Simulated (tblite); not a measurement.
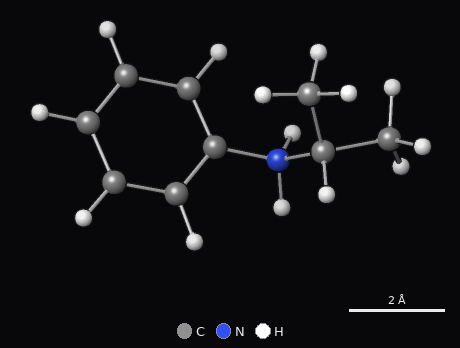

C₉H₁₄N (charge +1), before the relaxation. A ball-and-stick model, seen face on.

Level of theory: GFN2-xTB geometry optimisation, gas phase in tblite 0.8.0.

```xyz
24

C    -3.0457   -0.3449    0.1339
C    -1.6623    0.0551   -0.3712
C    -1.3306    1.2810    0.4639
N    -0.7023   -0.9859   -0.2183
C     0.6527   -0.5628   -0.1475
C     1.2644   -0.2673    1.0426
C     2.6004    0.1617    1.1059
C     3.3498    0.3015   -0.0419
C     2.7406    0.0005   -1.2584
C     1.4104   -0.4180   -1.2980
H    -3.0559   -0.1482    1.2358
H    -3.7726    0.4046   -0.2839
H    -3.3057   -1.3828   -0.0881
H    -1.7897    0.3309   -1.4422
H    -1.4726    0.9822    1.5284
H    -2.1774    1.9923    0.2564
H    -0.3537    1.6992    0.2433
H    -0.8185   -1.6354   -1.0516
H    -0.9616   -1.5647    0.6191
H     0.6697   -0.3816    1.9419
H     3.0379    0.3830    2.0557
H     4.3837    0.6328    0.0121
H     3.3468    0.1275   -2.1442
H     0.9804   -0.6409   -2.2861
```

> What does the optimiser find from here?

Over 139 geometry steps the energy falls by 0.720 eV. The largest move after the best rigid fit is that of H13, 1.03 Å. Largest moves by element: H 1.03 Å, C 0.48 Å, N 0.36 Å. Some distances before and after: C2–N4 1.424 → 1.513 Å, N4–C5 1.421 → 1.471 Å, C3–H16 1.125 → 1.086 Å, N4–H18 1.063 → 1.027 Å. Bond angles that change, for instance: C1–C2–C3 103.1° → 112.4°, H12–C1–H13 113.8° → 107.5°, H16–C3–H17 113.3° → 107.7°. Among other motions, torsion angles change about C2–N4 by about 35°, C1–C2 by about 20°.

Final geometry:

```xyz
24

C    -3.0453   -0.4132   -0.3405
C    -1.6571    0.1981   -0.2595
C    -1.5775    1.3194    0.7595
N    -0.6807   -0.8916    0.1256
C     0.7355   -0.5153    0.0007
C     1.4578   -0.1789    1.1331
C     2.7882    0.1856    0.9998
C     3.3792    0.2140   -0.2528
C     2.6462   -0.1252   -1.3791
C     1.3169   -0.4940   -1.2567
H    -3.3607   -0.8019    0.6254
H    -3.7606    0.3475   -0.6386
H    -3.0899   -1.2122   -1.0774
H    -1.3440    0.5626   -1.2423
H    -1.8934    0.9780    1.7430
H    -2.2392    2.1263    0.4598
H    -0.5707    1.7238    0.8252
H    -0.8692   -1.7090   -0.4677
H    -0.8724   -1.1552    1.1008
H     0.9974   -0.2048    2.1096
H     3.3591    0.4442    1.8770
H     4.4149    0.4968   -0.3518
H     3.1072   -0.1075   -2.3537
H     0.7465   -0.7677   -2.1318
```

The end point in the same view:

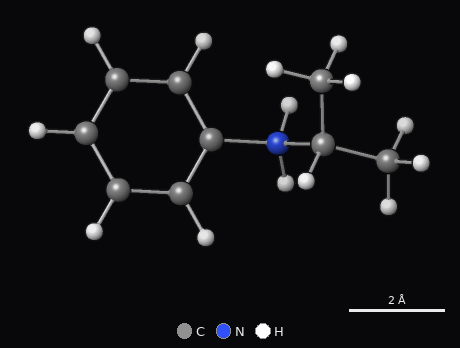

The GFN2-xTB geometry optimisation behind this (24 atoms in its input) needed 3.8 s (wall time) on one thread of Intel Xeon at 2.5 GHz, with a peak memory of 0.18 GiB. The host was shared with other jobs.
